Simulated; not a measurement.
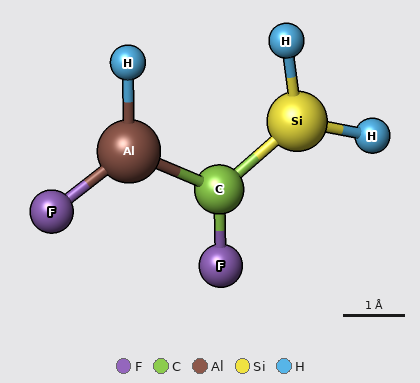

**Figure 1.** The structure (ball-and-stick view, seen at a tilt). Sticks mark near contacts.

# Run report: CH3AlF2Si, single-point calculation

The run: single-point calculation of CH3AlF2Si. Method and program: RKS r2SCANh-d3bjatm/pcseg-2.

The geometry comes from this level: PBE0-D4/def2-TZVP.

**Input**
```yaml
crystal:
  periodic: [false, false, false]
  atoms:
    - {symbol: F, position_ang: [1.160936, -1.364192, 1.158512]}
    - {symbol: C, position_ang: [0.435374, -0.536142, 0.366857]}
    - {symbol: F, position_ang: [-0.092078, 1.519807, 2.636247]}
    - {symbol: Al, position_ang: [-0.319966, 1.101021, 1.057737]}
    - {symbol: Si, position_ang: [0.136020, -0.882831, -1.304755]}
    - {symbol: H, position_ang: [-1.159661, 2.053585, 0.126807]}
    - {symbol: H, position_ang: [-0.670289, 0.115119, -2.031524]}
    - {symbol: H, position_ang: [0.601664, -2.063468, -2.065680]}
basis:
  gaussian: {orbitals: pcseg-2, final_grid: {core_spheres: 20, valence_spheres: 16, degree: 47}}
hamiltonian: {xc: {name: r2SCANh}, dispersion: d3bjatm}
accuracy: high
scf: {max_iter: 3}
output: {forces: true}
```

Machine: 2 threads of Arm Neoverse V2, 23 GiB of memory available, shared host.

Command:
```bash
dft run in.yaml --threads 2 --pin off --events-out ev --progress --plain --max-ram 4352MiB
```

**Log**
```
Error: invalid value for `basis.gaussian`: such a run doesn't read scf.max_iter; remove what it names
```

**Outcome**

- outcome: refused by the program

**Diagnosis**

A setting was made wrong on purpose: key. The program refused the input: “invalid value for `basis.gaussian`: such a run doesn't read scf.max_iter; remove what it names”

Timing: the run behind this (8 atoms in its input) lasted 0.05 s of wall time on 2 threads of Arm Neoverse V2. The machine was shared, and the program was a development build.
